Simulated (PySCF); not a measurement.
# Two runs on CH7ClSi2

System: CH7ClSi2.
Method of the first run: TDDFT PBE0/6-31G*, vertical, gas phase, core orbitals frozen in the response (PySCF 2.14.0).

The geometry comes from this level: PBE0-D3(BJ)/def2-SVP. Text and figures count atoms from 1; the logs count them from 0 in places.

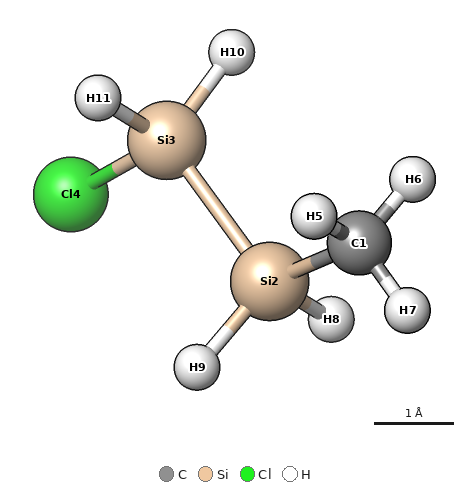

**Figure 1.** The structure as given in the input (ball-and-stick view, seen at a tilt; atoms are numbered from 1 in the order of the input). Bond lengths as drawn: Cl–Si 2.08 Å, C–H 1.10 Å, C–Si 1.88 Å, H–Si 1.49 to 1.50 Å and Si–Si 2.34 Å.

**Input file, the first run**
```
{"job": {"kind": "uv", "xc": "PBE0", "basis": "6-31G*"}, "charge": 0, "multiplicity": 1}
C     -0.470099     1.148285     0.509818
Si     0.931163     0.213948    -0.335353
Si     3.005956     1.245800     0.013583
Cl     4.446647     0.125521    -0.989925
H     -0.557237     2.170635     0.111515
H     -0.305638     1.214015     1.595962
H     -1.428442     0.633781     0.340198
H      1.034275    -1.182956     0.191293
H      0.704361     0.140563    -1.812495
H      3.376608     1.291444     1.460434
H      3.048740     2.640295    -0.520796
```

The first line tells a small driver script what to run in PySCF; the rest is the geometry in Å.

Command:
```bash
OMP_NUM_THREADS=1 python <driver script> task.json out
```

Hardware: 1 CPU thread, shared host.

**Output (the first run)**
```
coarse grid: 10304 points
cycle   1  E = -1081.0589814187  dE = -5.751e-02  |g| = 3.501e-01  |ddm| = 2.715e+00
cycle   2  E = -1081.0498544161  dE =  9.127e-03  |g| = 3.892e-01  |ddm| = 8.188e-01
cycle   3  E = -1081.0945289566  dE = -4.467e-02  |g| = 1.712e-02  |ddm| = 4.468e-01
cycle   4  E = -1081.0946101869  dE = -8.123e-05  |g| = 8.484e-03  |ddm| = 3.473e-02
cycle   5  E = -1081.0946336166  dE = -2.343e-05  |g| = 1.509e-03  |ddm| = 1.354e-02
cycle   6  E = -1081.0946343199  dE = -7.034e-07  |g| = 4.505e-04  |ddm| = 2.572e-03
final grid: 84416 points
cycle   7  E = -1081.0432467798  dE = -7.024e-06  |g| = 4.420e-03  |ddm| = 1.055e-02
cycle   8  E = -1081.0432445630  dE =  2.217e-06  |g| = 5.321e-03  |ddm| = 8.596e-03
cycle   9  E = -1081.0432521872  dE = -7.624e-06  |g| = 1.653e-04  |ddm| = 4.632e-03
cycle  10  E = -1081.0432521961  dE = -8.893e-09  |g| = 5.586e-05  |ddm| = 3.341e-04
cycle  11  E = -1081.0432521971  dE = -9.138e-10  |g| = 1.388e-05  |ddm| = 8.285e-05
converged SCF energy = -1081.0432521971

Static polarisability (au): isotropic 68.027, principal 55.132 65.088 83.860

Singlet excitations
state   eV       nm        f      main configurations
  1   6.0931    203.5   0.01595   H->L 0.98
  2   6.8359    181.4   0.00238   H-1->L 0.98
  3   7.6133    162.9   0.02245   H->L+1 0.89
  4   7.6949    161.1   0.00299   H-2->L 0.73, H->L+2 0.17, H-4->L 0.08
  5   7.8438    158.1   0.20963   H->L+2 0.55, H-4->L 0.30
  6   7.8641    157.7   0.01984   H-3->L 0.90
  7   8.0968    153.1   0.22696   H-4->L 0.56, H-2->L 0.20, H->L+2 0.15
  8   8.4347    147.0   0.00245   H-1->L+2 0.94
  9   8.5196    145.5   0.18895   H->L+3 0.76
 10   8.5885    144.4   0.02567   H-1->L+1 0.81

Triplet excitations (Tamm-Dancoff, eV): 5.4805 6.4889 6.7072 6.8651
```

The second run used a changed input.

**The two runs side by side**

| quantity | the first run | the second run |
| --- | --- | --- |
| outcome | converged | converged |
| total energy (hartree) | −1081.043252 | −1080.745059 |
| HOMO (eV) | −7.90 | −7.88 |
| LUMO (eV) | −0.48 | −0.34 |
| dipole moment (D) | 2.90 | 2.44 |
| lowest excitation (eV) | 6.09 | 6.21 |
| SCF iterations | 11 | 11 |
| strongest computed line (eV) | 8.10 | 8.36 |
| basis functions | 82 | 103 |
| wall time (shared host) | 12 s | 15 s |

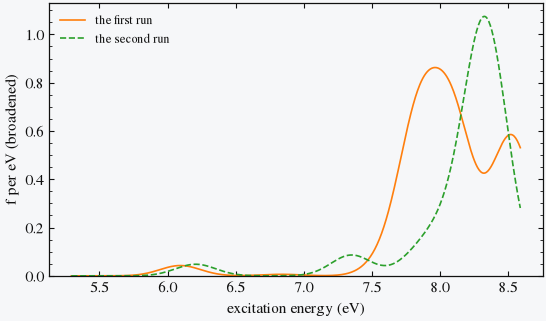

**Figure 2.** Absorption of the two runs from their computed states, each broadened by a Gaussian of 0.35 eV full width; the range ends where the shorter list of states ends.

What was changed in the input?

The change (lines with − go, lines with + come):
```diff
-"basis": "6-31G*"
+"basis": "def2-SVP"
```

The total energy of the second run is 187.1 kcal/mol higher, which measures the change of settings and not a stability. The LUMO goes from −0.48 to −0.34 eV. The dipole moment goes from 2.90 to 2.44 D. The lowest excitation goes from 6.09 to 6.21 eV. The strongest computed line goes from 8.10 to 8.36 eV (the strongest in each run, whichever transition that is). The number of SCF iterations is the same. The basis functions go from 82 to 103.

**Output (the second run)**
```
coarse grid: 10304 points
cycle   1  E = -1080.5909348585  dE = -9.235e-02  |g| = 3.357e-01  |ddm| = 2.965e+00
cycle   2  E = -1080.5824809173  dE =  8.454e-03  |g| = 3.743e-01  |ddm| = 8.087e-01
cycle   3  E = -1080.6228280904  dE = -4.035e-02  |g| = 2.017e-02  |ddm| = 4.419e-01
cycle   4  E = -1080.6229488892  dE = -1.208e-04  |g| = 8.360e-03  |ddm| = 3.458e-02
cycle   5  E = -1080.6229698744  dE = -2.099e-05  |g| = 1.630e-03  |ddm| = 1.286e-02
cycle   6  E = -1080.6229706242  dE = -7.497e-07  |g| = 5.685e-04  |ddm| = 2.889e-03
final grid: 84416 points
cycle   7  E = -1080.7450543378  dE = -8.300e-06  |g| = 4.045e-03  |ddm| = 1.270e-02
cycle   8  E = -1080.7450524746  dE =  1.863e-06  |g| = 4.824e-03  |ddm| = 8.137e-03
cycle   9  E = -1080.7450587627  dE = -6.288e-06  |g| = 1.928e-04  |ddm| = 4.456e-03
cycle  10  E = -1080.7450587750  dE = -1.228e-08  |g| = 3.910e-05  |ddm| = 3.565e-04
cycle  11  E = -1080.7450587754  dE = -3.947e-10  |g| = 1.336e-05  |ddm| = 6.213e-05
converged SCF energy = -1080.7450587754

Static polarisability (au): isotropic 71.645, principal 60.735 68.541 85.658

Singlet excitations
state   eV       nm        f      main configurations
  1   6.2058    199.8   0.01792   H->L 0.98
  2   6.9016    179.6   0.00012   H-1->L 0.98
  3   7.3489    168.7   0.03207   H->L+1 0.94
  4   7.8220    158.5   0.01886   H-2->L 0.82, H-4->L 0.12
  5   7.9237    156.5   0.01407   H-3->L 0.95
  6   8.0206    154.6   0.03915   H->L+2 0.42, H-4->L 0.27, H-1->L+1 0.18
  7   8.2117    151.0   0.06734   H->L+3 0.51, H-1->L+1 0.20, H->L+2 0.13
  8   8.2940    149.5   0.08273   H-1->L+1 0.45, H-4->L 0.43
  9   8.3616    148.3   0.27131   H->L+3 0.42, H->L+2 0.28, H-1->L+1 0.09
 10   8.6562    143.2   0.00634   H-1->L+2 0.89

Triplet excitations (Tamm-Dancoff, eV): 5.5070 6.3541 6.5334 7.0371
```

Hardware for the timed runs behind this: one thread of Arm Neoverse N1. The machines were shared with other jobs.
